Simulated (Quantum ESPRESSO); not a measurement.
# Which band structure is which?

CdI₂ and HgI₂ in single layers of one structure, both computed with PBE in Quantum ESPRESSO. They differ in one element alone, Cd and Hg, which stand in one column of the periodic table. Each panel has its zero at its own valence-band top.

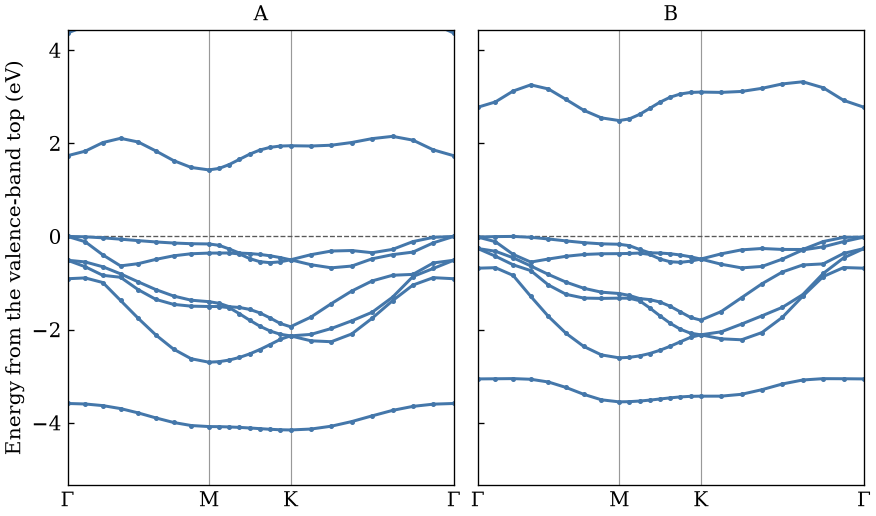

**Which panel shows which compound? The gap falls down the column in these runs.**

A is HgI₂ and B is CdI₂.

```
compound  a (Å)  gap on the path (eV)      kind                                     valence top  conduction bottom
    CdI₂   4.33                  2.49  indirect  between Γ and M (about 25 % of the way from Γ)                  M
    HgI₂   4.38                  1.43  indirect                                               Γ                  M
```

Both gaps are indirect on this path. Spin–orbit coupling is left out, which matters most for the heaviest of them.

Measured cost of this study's runs, whether or not they are used above (Quantum ESPRESSO's pw.x, PBE, 3 atoms), all on 4 MPI ranks of Arm Neoverse V1, shared host:

| run | formula | k-mesh | cutoff | wall time |
| --- | --- | --- | --- | --- |
| SCF | CdI2 | 9×9×1 | 94 Ry | 94 s |
| bands at fixed density | CdI2 | – | 94 Ry | 46 s |
| SCF | HgI2 | 9×9×1 | 76 Ry | 56 s |
| bands at fixed density | HgI2 | – | 76 Ry | 33 s |

Each time is that of one step. Some steps read the files of earlier runs, which need not all be listed here.

[This study's Quantum ESPRESSO runs used version 7.5.]
